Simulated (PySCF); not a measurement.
## Geometry relaxation of C2H4F2 (part 1 of 2)

The run: geometry relaxation of C2H4F2, SMILES FCCF. Method and program: SVWN5/def2-SVP, RKS (PySCF 2.14.0).

The geometry comes from this level: PBE0-D4/def2-TZVP symmetrised. Figures and captions count atoms from 1; the log counts them from 0 in places.

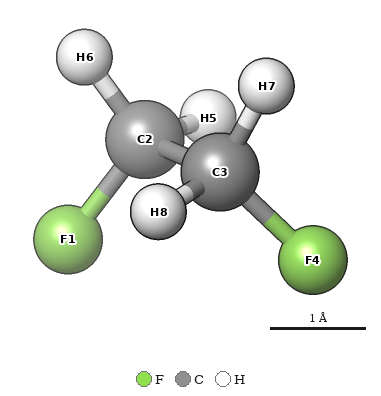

The input geometry (ball-and-stick view, seen at a tilt; atoms are numbered from 1 in the order of the input).

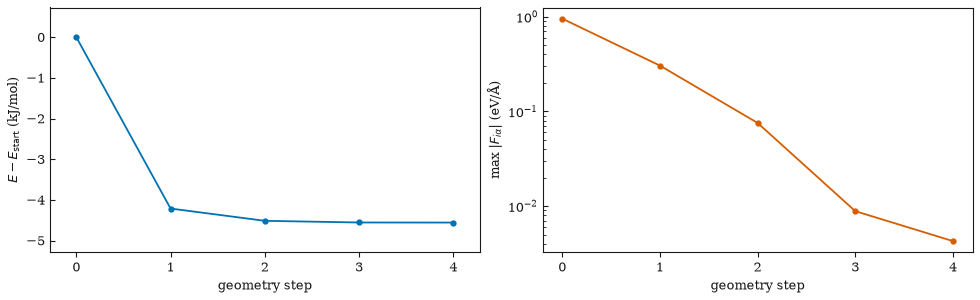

Progress of the relaxation, step by step (steps are counted from 0).

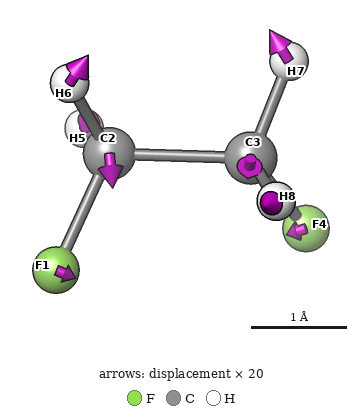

The starting structure with the displacements as pink arrows, magnified 20 times (ball-and-stick view, seen at a tilt). The two geometries are laid on each other by the best rigid fit. The largest moves after the best rigid fit, 0.020 Å, are those of H6 and H7. By element the largest moves are H 0.020 Å, C 0.019 Å, F 0.012 Å. Distances before and after: C2–H5 1.094 → 1.117 Å, C2–H6 1.095 → 1.118 Å, C3–F4 1.378 → 1.361 Å, C2–C3 1.498 → 1.492 Å. After 4 geometry steps the energy has fallen by 4.56 kJ/mol. Largest force component: 0.96 eV/Å at the start, 0.0043 eV/Å at the end. (Atoms are counted from 1 in the order of the input.)

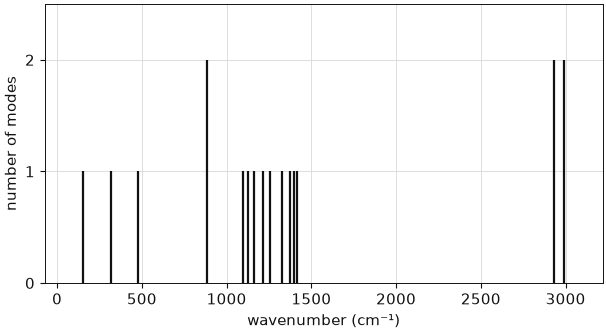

Harmonic vibrational wavenumbers from the force constants; neighbouring modes closer than 13 cm⁻¹ are counted in one stick. 18 modes from 154 to 2998 cm⁻¹, none imaginary.

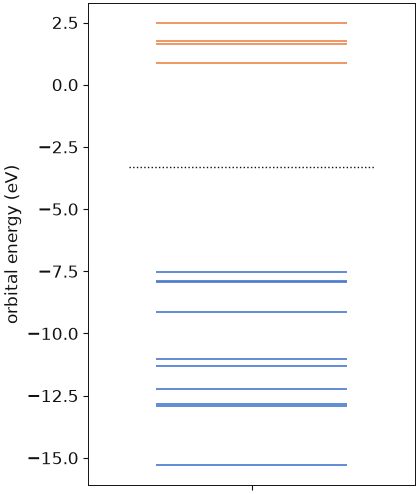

Orbital energies near the frontier; the dotted line parts filled from empty levels, and levels within 0.02 eV of each other stand side by side. Highest filled −7.52 eV, lowest empty 0.87 eV, 8.39 eV apart.

The input and output of the run follow.

## The input (calc.py)
```python
# FCCF
from pyscf import gto, dft, symm
from pyscf.hessian import thermo
from pyscf.geomopt.geometric_solver import kernel as optimise

molecule = gto.M(
    atom='''
F       -0.803563       0.875121       0.952772
C        0.393055       0.815611       0.271960
C        0.726708      -0.596528      -0.098619
F       -0.109324      -1.053729      -1.094088
H        0.307634       1.437394      -0.624067
H        1.179057       1.217506       0.920628
H        1.757706      -0.642924      -0.466012
H        0.619188      -1.256060       0.767541
''',
    basis='def2-svp',
    verbose=3,
    max_memory=1860,
)

mf = dft.RKS(molecule)
mf.xc = 'svwn'
mf.grids.level = 4
mf.conv_tol = 1e-10
converged, mol_eq = optimise(mf, maxsteps=80)
print('converged:', converged)
print(mol_eq.tostring())

mf.reset(mol_eq)
molecule = mol_eq
mf.kernel()
e_tot = mf.e_tot
print('E = %.10f Eh' % e_tot)
hess = mf.Hessian().kernel()
modes = thermo.harmonic_analysis(molecule, hess)
thermo.dump_normal_mode(molecule, modes)
symm.geom.TOLERANCE = 1e-3  # for the symmetry number
th = thermo.thermo(mf, modes['freq_au'], 298.15, 101325)
thermo.dump_thermo(molecule, th)
```

Launch command:
```bash
OMP_NUM_THREADS=1 python calc.py
```

## Log
```
#|     Arguments passed to driver run_optimizer():      |#
customengine              <pyscf.geomopt.geometric_solver.PySCFEngine object>
maxiter                   80
----------------------------------------------------------
Custom engine selected.
Bonds will be generated from interatomic distances less than 1.20 times sum of covalent radii
24 internal coordinates being used (instead of 24 Cartesians)
Internal coordinate system (atoms numbered from 1):
Distance 1-2
Distance 2-3
Distance 2-5
Distance 2-6
Distance 3-4
Distance 3-7
Distance 3-8
Angle 1-2-3
Angle 1-2-5
Angle 1-2-6
Angle 3-2-5
Angle 3-2-6
Angle 5-2-6
Angle 2-3-4
Angle 2-3-7
Angle 2-3-8
Angle 4-3-7
Angle 4-3-8
Angle 7-3-8
Dihedral 1-2-3-4
Dihedral 1-2-3-7
Dihedral 1-2-3-8
Dihedral 5-2-3-4
Dihedral 5-2-3-7
Dihedral 5-2-3-8
Dihedral 6-2-3-4
Dihedral 6-2-3-7
Dihedral 6-2-3-8
Translation-X 1-8
Translation-Y 1-8
Translation-Z 1-8
Rotation-A 1-8
Rotation-B 1-8
Rotation-C 1-8
<class 'geometric.internal.Distance'> : 7
<class 'geometric.internal.Angle'> : 12
<class 'geometric.internal.Dihedral'> : 9
<class 'geometric.internal.TranslationX'> : 1
<class 'geometric.internal.TranslationY'> : 1
<class 'geometric.internal.TranslationZ'> : 1
<class 'geometric.internal.RotationA'> : 1
<class 'geometric.internal.RotationB'> : 1
<class 'geometric.internal.RotationC'> : 1
> ===== Optimization Info: ====
> Job type: Energy minimization
> Maximum number of optimization cycles: 80
> Initial / maximum trust radius (Angstrom): 0.100 / 0.300
> Convergence Criteria:
> Will converge when all 5 criteria are reached:
>  |Delta-E| < 1.00e-06
>  RMS-Grad  < 3.00e-04
>  Max-Grad  < 4.50e-04
>  RMS-Disp  < 1.20e-03
>  Max-Disp  < 1.80e-03
> === End Optimization Info ===

Geometry optimization cycle 1
Cartesian coordinates (Angstrom)
 Atom        New coordinates             dX        dY        dZ
   F  -0.803563   0.875121   0.952772    0.000000  0.000000 -0.000000
   C   0.393055   0.815611   0.271960    0.000000  0.000000  0.000000
   C   0.726708  -0.596528  -0.098619    0.000000  0.000000  0.000000
   F  -0.109324  -1.053729  -1.094088    0.000000  0.000000  0.000000
   H   0.307634   1.437394  -0.624067    0.000000  0.000000  0.000000
   H   1.179057   1.217506   0.920628    0.000000  0.000000  0.000000
   H   1.757706  -0.642924  -0.466012    0.000000  0.000000  0.000000
   H   0.619188  -1.256060   0.767541    0.000000  0.000000  0.000000

WARN: Mole.unit (angstrom) is changed to Bohr

converged SCF energy = -276.065914345469
--------------- RKS_Scanner gradients ---------------
         x                y                z
0 F    -0.0070953770     0.0015572851     0.0045292161
1 C     0.0183462283     0.0153801538    -0.0111761009
2 C     0.0186043778    -0.0081504906     0.0168953445
3 F    -0.0043689802    -0.0038059572    -0.0062980349
4 H    -0.0009770585    -0.0065381374     0.0122983598
5 H    -0.0112244209    -0.0049165550    -0.0064750800
6 H    -0.0136078702     0.0000582406     0.0026313189
7 H     0.0003133456     0.0064082173    -0.0124008520
----------------------------------------------
cycle 1: E = -276.065914345  dE = -276.066  norm(grad) = 0.0481316
Step    0 : Gradient = 1.702e-02/2.642e-02 (rms/max) Energy = -276.0659143455
Hessian Eigenvalues: 2.30000e-02 5.00000e-02 5.00000e-02 ... 3.43576e-01 4.94659e-01 4.94659e-01

Geometry optimization cycle 2
Cartesian coordinates (Angstrom)
 Atom        New coordinates             dX        dY        dZ
   F  -0.805826   0.857727   0.949363   -0.002263 -0.017394 -0.003409
   C   0.385079   0.808205   0.276044   -0.007976 -0.007406  0.004084
   C   0.718094  -0.592265  -0.105381   -0.008614  0.004263 -0.006762
   F  -0.118742  -1.038416  -1.092664   -0.009418  0.015313  0.001424
   H   0.309632   1.433393  -0.644215    0.001998 -0.004001 -0.020148
   H   1.196173   1.213226   0.928005    0.017116 -0.004280  0.007377
   H   1.773368  -0.632178  -0.468387    0.015662  0.010746 -0.002375
   H   0.613508  -1.252687   0.786997   -0.005680  0.003373  0.019456
converged SCF energy = -276.067518965184
--------------- RKS_Scanner gradients ---------------
         x                y                z
0 F    -0.0040444735    -0.0001112734     0.0023751955
1 C     0.0059265962     0.0007131884    -0.0043652775
2 C     0.0042232567     0.0012697771     0.0059373346
3 F    -0.0029188361    -0.0012535174    -0.0034522193
4 H    -0.0007813401    -0.0007998036     0.0005304505
5 H    -0.0007761010    -0.0007132142     0.0004927855
6 H    -0.0008041709     0.0004038561    -0.0007377053
7 H    -0.0008276190     0.0004846258    -0.0007774250
----------------------------------------------
cycle 2: E = -276.067518965  dE = -0.00160462  norm(grad) = 0.0126164
Step    1 : Displace = 1.767e-02/2.056e-02 (rms/max) Trust = 1.000e-01 (=) Grad = 4.461e-03/7.396e-03 (rms/max) E (change) = -276.0675189652 (-1.605e-03) Quality = 1.094
Hessian Eigenvalues: 2.29998e-02 4.99999e-02 5.00000e-02 ... 3.43576e-01 4.83841e-01 4.94659e-01

Geometry optimization cycle 3
Cartesian coordinates (Angstrom)
 Atom        New coordinates             dX        dY        dZ
   F  -0.804853   0.860675   0.948775    0.000973  0.002949 -0.000589
   C   0.380491   0.807493   0.278213   -0.004588 -0.000712  0.002169
   C   0.714359  -0.593038  -0.108925   -0.003735 -0.000773 -0.003544
   F  -0.117021  -1.040614  -1.091783    0.001721 -0.002198  0.000881
   H   0.311196   1.436758  -0.642751    0.001564  0.003365  0.001464
   H   1.197218   1.213695   0.925766    0.001045  0.000469 -0.002239
   H   1.773766  -0.632289  -0.465974    0.000398 -0.000111  0.002412
   H   0.616425  -1.255042   0.786126    0.002917 -0.002355 -0.000871
converged SCF energy = -276.067633844438
--------------- RKS_Scanner gradients ---------------
         x                y                z
0 F    -0.0009489883    -0.0000226989     0.0005349456
1 C     0.0014724302    -0.0004685930    -0.0011166175
2 C     0.0008028420     0.0009119971     0.0014693889
3 F    -0.0006893924    -0.0003004874    -0.0007854096
4 H    -0.0004562719     0.0000331852    -0.0003083068
5 H     0.0000407245     0.0000876887     0.0006274001
6 H     0.0002514337    -0.0000310370    -0.0005823225
7 H    -0.0004783231    -0.0002172622     0.0001647645
----------------------------------------------
cycle 3: E = -276.067633844  dE = -0.000114879  norm(grad) = 0.00332465
Step    2 : Displace = 3.789e-03/5.209e-03 (rms/max) Trust = 1.414e-01 (+) Grad = 1.175e-03/1.907e-03 (rms/max) E (change) = -276.0676338444 (-1.149e-04) Quality = 1.262
Hessian Eigenvalues: 2.29994e-02 4.99631e-02 5.00000e-02 ... 3.62753e-01 4.26653e-01 4.94659e-01

Geometry optimization cycle 4
Cartesian coordinates (Angstrom)
 Atom        New coordinates             dX        dY        dZ
   F  -0.804944   0.863119   0.949332   -0.000091  0.002444  0.000558
   C   0.377796   0.807220   0.278893   -0.002695 -0.000273  0.000680
   C   0.712005  -0.593569  -0.110526   -0.002354 -0.000531 -0.001601
   F  -0.116102  -1.042603  -1.092414    0.000919 -0.001990 -0.000631
   H   0.313361   1.438028  -0.641370    0.002165  0.001270  0.001381
   H   1.198301   1.211235   0.922515    0.001083 -0.002460 -0.003251
   H   1.772812  -0.629712  -0.462789   -0.000954  0.002577  0.003185
   H   0.619027  -1.255195   0.785336    0.002602 -0.000152 -0.000790
converged SCF energy = -276.067649595837
--------------- RKS_Scanner gradients ---------------
         x                y                z
0 F     0.0000433722    -0.0000822810    -0.0000424497
1 C    -0.0000726025    -0.0001264315     0.0001183351
2 C    -0.0000754974     0.0000959640    -0.0001401115
3 F    -0.0000044580     0.0000870250     0.0000513171
4 H    -0.0000292913     0.0000490505    -0.0001722061
5 H     0.0000696296     0.0000753374     0.0000913958
6 H     0.0001162330    -0.0000392066    -0.0000625659
7 H    -0.0000553280    -0.0000671905     0.0001605430
----------------------------------------------
cycle 4: E = -276.067649596  dE = -1.57514e-05  norm(grad) = 0.00044112
Step    3 : Displace = 3.134e-03/4.204e-03 (rms/max) Trust = 2.000e-01 (+) Grad = 1.560e-04/1.878e-04 (rms/max) E (change) = -276.0676495958 (-1.575e-05) Quality = 1.068
Hessian Eigenvalues: 2.29973e-02 4.81418e-02 5.00000e-02 ... 3.55917e-01 4.34668e-01 4.94659e-01

Geometry optimization cycle 5
Cartesian coordinates (Angstrom)
 Atom        New coordinates             dX        dY        dZ
   F  -0.804931   0.864469   0.949545    0.000013  0.001350  0.000212
   C   0.377549   0.807330   0.278770   -0.000247  0.000111 -0.000123
   C   0.711741  -0.593637  -0.110609   -0.000264 -0.000068 -0.000082
   F  -0.115568  -1.043623  -1.092720    0.000534 -0.001020 -0.000307
   H   0.313696   1.438491  -0.640996    0.000334  0.000463  0.000375
   H   1.198505   1.210531   0.922003    0.000204 -0.000704 -0.000511
   H   1.772547  -0.628952  -0.462366   -0.000265  0.000760  0.000424
   H   0.619459  -1.255360   0.784949    0.000431 -0.000165 -0.000387
converged SCF energy = -276.067650150251
```

Run time: the PySCF run behind this (8 atoms in its input) took 2.2 min of wall time on one thread of Arm Neoverse V2. The host was shared with other jobs, which can slow a run.
